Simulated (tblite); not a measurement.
**Geometry relaxation of C2H9Ge2N (part 2 of 2)**

The same run, continued: C2H9Ge2N; GFN2-xTB geometry optimisation, gas phase (tblite 0.8.0). 

Trajectory as extended XYZ, continued:
```
14
Properties=species:S:1:pos:R:3:forces:R:3 step=90 energy=-424.33252
C     1.4986    0.7479    1.8905   -0.0840  -0.0200   0.0040
C     1.5850    0.1379    0.7200   -0.0810  -0.0340  -0.0020
Ge    0.7050    0.7773   -0.9087    0.0440  -0.0150  -0.0100
N    -0.5907   -0.4129   -1.4259   -0.0460  -0.0370   0.0010
Ge   -2.0862   -0.7669   -0.4554   -0.0350   0.0220   0.0430
H     1.9074    0.3379    2.8031    0.0490   0.0110  -0.0420
H     0.9905    1.6957    1.9845    0.0290   0.0260   0.0090
H     2.0728   -0.8291    0.6546    0.0550   0.0430   0.0150
H     1.6266    0.8401   -2.1022    0.0230   0.0050   0.0160
H     0.0412    2.1080   -0.6846   -0.0170  -0.0600  -0.0030
H    -0.2148   -1.2217   -1.9004   -0.0140   0.0360   0.0000
H    -3.0845    0.3147   -0.7264    0.0320   0.0220   0.0010
H    -1.8162   -0.7997    1.0234   -0.0040  -0.0120   0.0040
H    -2.6354   -2.0896   -0.8946    0.0500   0.0130  -0.0360
14
Properties=species:S:1:pos:R:3:forces:R:3 step=102 energy=-424.34965
C     1.3808    0.8023    1.8878    0.0050   0.0060   0.0000
C     1.5452    0.1767    0.7339    0.0050  -0.0120   0.0010
Ge    0.7382    0.7334   -0.9580   -0.0120  -0.0030   0.0180
N    -0.5929   -0.4281   -1.4312   -0.0540   0.0480  -0.0140
Ge   -2.0264   -0.7953   -0.3867    0.0550   0.0060   0.0430
H     1.7809    0.4219    2.8178    0.0080   0.0330  -0.0320
H     0.8436    1.7372    1.9502   -0.0140  -0.0270  -0.0110
H     2.0964   -0.7573    0.7129    0.0010  -0.0010   0.0140
H     1.6957    0.6923   -2.1196    0.0370   0.0110  -0.0100
H     0.0930    2.0863   -0.8433    0.0110  -0.0080   0.0250
H    -0.3128   -1.1794   -2.0403    0.0540  -0.0390  -0.0030
H    -2.8203    0.4644   -0.2738   -0.0400  -0.0010  -0.0150
H    -1.6475   -1.2253    1.0068   -0.0050  -0.0280  -0.0280
H    -2.7746   -1.8895   -1.0786   -0.0500   0.0160   0.0130
14
Properties=species:S:1:pos:R:3:forces:R:3 step=113 energy=-424.35940
C     1.3413    0.8295    1.8685    0.0050  -0.0130  -0.0180
C     1.5534    0.1691    0.7416   -0.0030   0.0210   0.0250
Ge    0.7521    0.6988   -0.9623   -0.0170   0.0140   0.0050
N    -0.6206   -0.4075   -1.4655    0.0220  -0.0220  -0.0110
Ge   -2.0146   -0.8041   -0.3746   -0.0110  -0.0080   0.0170
H     1.7604    0.5233    2.8162   -0.0100  -0.0050  -0.0100
H     0.7355    1.7235    1.8836    0.0080   0.0000   0.0050
H     2.1636   -0.7267    0.7560   -0.0010   0.0070  -0.0060
H     1.7267    0.6434   -2.1114    0.0020   0.0020  -0.0100
H     0.1453    2.0685   -0.8356    0.0040  -0.0090   0.0000
H    -0.3362   -1.1723   -2.0603    0.0040   0.0070   0.0180
H    -2.7113    0.4791   -0.0648    0.0060   0.0070  -0.0070
H    -1.5974   -1.4440    0.9246   -0.0090  -0.0080  -0.0200
H    -2.8986   -1.7409   -1.1382   -0.0030   0.0090   0.0110
14
Properties=species:S:1:pos:R:3:forces:R:3 step=124 energy=-424.36077
C     1.3251    0.8387    1.8653    0.0040  -0.0070  -0.0050
C     1.5515    0.1819    0.7397    0.0040   0.0060  -0.0100
Ge    0.7504    0.6955   -0.9682   -0.0060  -0.0130  -0.0070
N    -0.6147   -0.4231   -1.4697    0.0160  -0.0020   0.0090
Ge   -2.0049   -0.8064   -0.3692   -0.0020  -0.0250   0.0160
H     1.7380    0.5325    2.8149    0.0110   0.0010   0.0110
H     0.7142    1.7292    1.8782   -0.0090  -0.0070   0.0020
H     2.1741   -0.7051    0.7543   -0.0100  -0.0070   0.0140
H     1.7276    0.6374   -2.1131    0.0140   0.0030  -0.0270
H     0.1421    2.0635   -0.8486   -0.0220   0.0040  -0.0080
H    -0.3285   -1.1936   -2.0567    0.0070   0.0220   0.0240
H    -2.6307    0.4940    0.0068   -0.0010   0.0070   0.0000
H    -1.5983   -1.5308    0.8876    0.0060   0.0100   0.0030
H    -2.9467   -1.6740   -1.1434   -0.0130   0.0090  -0.0230
14
Properties=species:S:1:pos:R:3:forces:R:3 step=135 energy=-424.36192
C     1.3169    0.8447    1.8634    0.0030   0.0000   0.0060
C     1.5581    0.1944    0.7371    0.0050  -0.0010   0.0090
Ge    0.7549    0.6944   -0.9736   -0.0090  -0.0080  -0.0230
N    -0.6045   -0.4360   -1.4575   -0.0120  -0.0130   0.0030
Ge   -2.0035   -0.8109   -0.3647    0.0140   0.0080  -0.0020
H     1.7305    0.5414    2.8142   -0.0010   0.0020  -0.0020
H     0.6926    1.7259    1.8768    0.0010  -0.0030  -0.0010
H     2.1884   -0.6869    0.7565    0.0050  -0.0040  -0.0020
H     1.7259    0.6329   -2.1267   -0.0010   0.0040   0.0090
H     0.1279    2.0551   -0.8676   -0.0030   0.0110   0.0010
H    -0.3144   -1.2119   -2.0345    0.0060   0.0010   0.0010
H    -2.5724    0.4984    0.0656   -0.0050   0.0070   0.0020
H    -1.6149   -1.5991    0.8580   -0.0020  -0.0030   0.0100
H    -2.9863   -1.6029   -1.1692   -0.0020  -0.0010  -0.0110
14
Properties=species:S:1:pos:R:3:forces:R:3 step=147 energy=-424.36240
C     1.3361    0.8389    1.8648    0.0010   0.0080   0.0100
C     1.5727    0.1969    0.7331    0.0040  -0.0040   0.0110
Ge    0.7470    0.6939   -0.9669   -0.0070   0.0170  -0.0020
N    -0.5980   -0.4546   -1.4451   -0.0050  -0.0160  -0.0170
Ge   -2.0188   -0.8071   -0.3741    0.0010   0.0370   0.0060
H     1.7656    0.5399    2.8097    0.0010  -0.0050   0.0020
H     0.6988    1.7103    1.8882   -0.0020   0.0050   0.0030
H     2.2154   -0.6755    0.7404    0.0120  -0.0080   0.0030
H     1.7188    0.6545   -2.1191   -0.0060  -0.0060  -0.0140
H     0.1028    2.0469   -0.8510   -0.0010  -0.0120  -0.0020
H    -0.2973   -1.2405   -2.0034    0.0040   0.0130   0.0100
H    -2.5930    0.5128    0.0200    0.0060  -0.0070   0.0010
H    -1.6628   -1.5744    0.8723   -0.0010  -0.0030  -0.0050
H    -2.9879   -1.6024   -1.1910   -0.0060  -0.0180  -0.0050
14
Properties=species:S:1:pos:R:3:forces:R:3 step=158 energy=-424.36293
C     1.3660    0.8295    1.8721    0.0000   0.0030  -0.0030
C     1.5931    0.1978    0.7326    0.0040  -0.0010  -0.0010
Ge    0.7376    0.6959   -0.9550    0.0000  -0.0080   0.0050
N    -0.5942   -0.4675   -1.4360   -0.0020  -0.0020  -0.0020
Ge   -2.0422   -0.7953   -0.3941   -0.0030   0.0000   0.0020
H     1.8142    0.5291    2.8080   -0.0020   0.0000  -0.0010
H     0.7180    1.6924    1.9111   -0.0040   0.0030   0.0070
H     2.2487   -0.6652    0.7251    0.0000  -0.0020  -0.0050
H     1.6952    0.6764   -2.1199    0.0020   0.0010  -0.0020
H     0.0703    2.0349   -0.8239    0.0000   0.0010   0.0000
H    -0.2733   -1.2694   -1.9589    0.0010   0.0030   0.0010
H    -2.6396    0.5312   -0.0640    0.0010  -0.0010  -0.0010
H    -1.7163   -1.5155    0.8883    0.0010   0.0010  -0.0010
H    -2.9781   -1.6347   -1.2077    0.0030   0.0020   0.0010
```

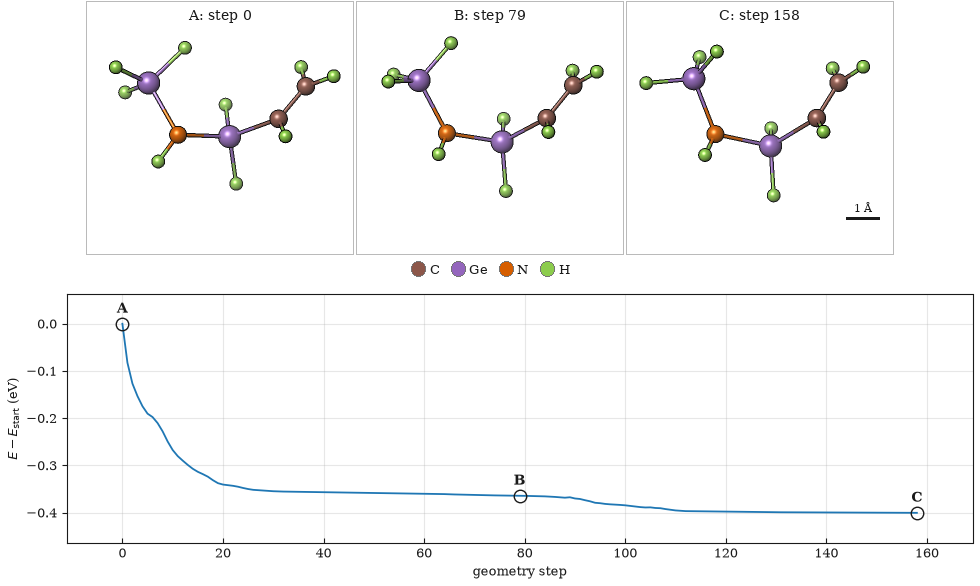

**Figure 1.** Frames of the relaxation (ball-and-stick view, seen on its broad side) above the curves, on which the letters mark them (steps are counted from 0).

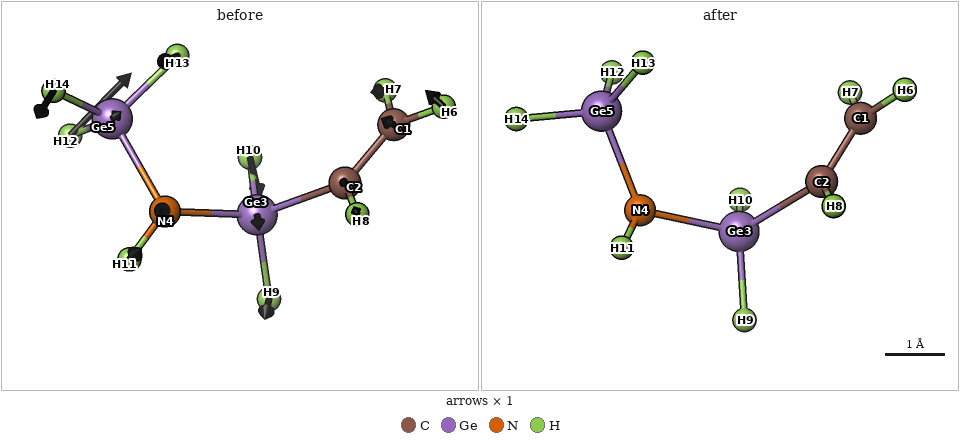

**Figure 2.** Before (left) and after (right) the relaxation, at one scale (ball-and-stick view, seen on its broad side). The black arrows give the displacements, at true length. The largest move after the best rigid fit is that of H12, 1.50 Å. Largest moves by element: H 1.50 Å, N 0.55 Å, Ge 0.32 Å, C 0.31 Å. Among the contacts that change: N4–Ge5 1.876 → 1.814 Å, C2–Ge3 1.896 → 1.957 Å, Ge3–H10 1.560 → 1.502 Å, Ge3–H9 1.565 → 1.508 Å. Among the angles that change: Ge3–N4–Ge5 106.2° → 123.0°, N4–Ge5–H13 106.4° → 113.7°, N4–Ge3–H9 110.2° → 104.5°. Over 158 geometry steps the energy falls by 0.400 eV. The largest force component goes from 1.3 to 0.008 eV/Å. (Atoms are counted from 1 in the order of the input.)

The run was set up as follows.

Input:
```
{"job": {"kind": "relax", "xc": "GFN2-xTB", "basis": "xTB"}, "charge": 0, "multiplicity": 1}
C      1.679500     0.738300     1.916800
C      1.693900     0.107300     0.742500
Ge     0.574700     0.547500    -0.723200
N     -0.397300    -0.958600    -1.274000
Ge    -2.124400    -0.751300    -0.572100
H      2.320400     0.473100     2.752900
H      0.986100     1.583300     2.107700
H      2.411800    -0.719600     0.630400
H      1.395100     1.130300    -1.922100
H     -0.399100     1.677100    -0.264500
H     -0.441200    -1.035700    -2.296000
H     -2.865300     0.236700    -1.482900
H     -1.954400    -0.081600     0.826800
H     -2.880600    -2.107200    -0.464700
```

The first line tells a small driver script what to run in tblite; the rest is the geometry in Å.

Command:
```bash
OMP_NUM_THREADS=1 python <driver script> task.json out
```

Results in brief:

```tsv
quantity	value
outcome	converged
total energy	−424.3629 eV
hardware	1 CPU thread, shared host
wall time	0.94 s
peak memory	0.18 GiB
```

Hardware used: one thread of Arm Neoverse V1. The machine was shared with other jobs.
